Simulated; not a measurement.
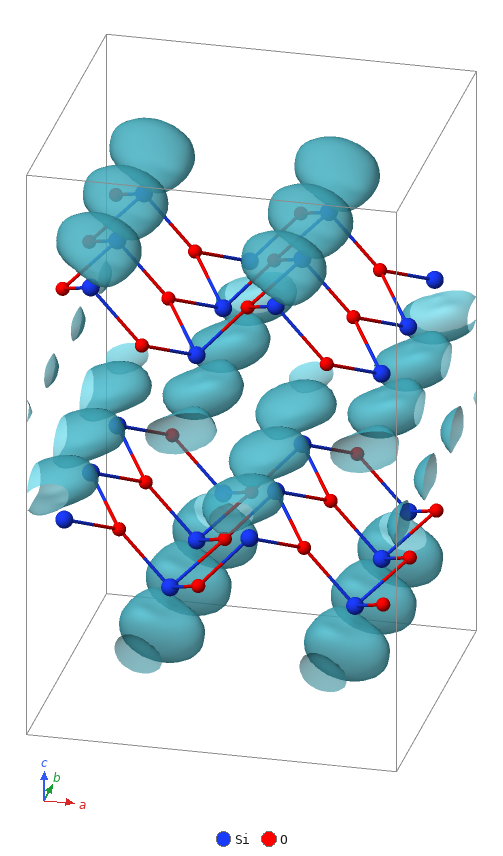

Figure. SiO (slab). Isosurface of the ELF at 0.9 (cyan), seen at an oblique angle. Core shells and regions of very low density are left out. Sticks mark near contacts.

A point of a scan over the structure, not its minimum; PAW files of the earlier set (soft_1).

Computed with DFT PBE+D3(BJ), scalar-relativistic, plane waves, PAW.

```
CELL_PARAMETERS angstrom
4.43482 0.00000 0.00000
0.00000 2.67474 0.00000
0.00000 0.00000 21.71438
ATOMIC_POSITIONS crystal
Si 0.16798 0.25000 0.30428
Si 0.66798 0.75000 0.20724
O 0.39202 0.75000 0.26992
O 0.89202 0.25000 0.24160
Si 0.29298 0.37500 0.57494
Si 0.79298 0.87500 0.47789
O 0.06895 0.87500 0.54058
O 0.56895 0.37500 0.51225
```

### What do the ELF domains correspond to?

At this value the surface marks out four lobes on Si, pointing away from the bonds (lone pairs), counted in one cell of 8 atoms. Counts are for one cell; the picture repeats the cell along the surface. Profiles from the grid: Si–O (1.83 Å): the ELF peaks at about 0.85 between the atoms, as expected for a shared but strongly polarised pair.

Run time: the PBE+D3(BJ) single point behind this (8 atoms in its input) took 34 s (wall time) on one thread of Arm Neoverse V2, with a peak memory of 0.46 GiB. The command was `dft run input.yaml --threads 1 --pin off --max-ram 3072MiB --backend cpu --events-out ev --progress --plain --runs-dir out`. The host was shared with other jobs. The program was a development build.
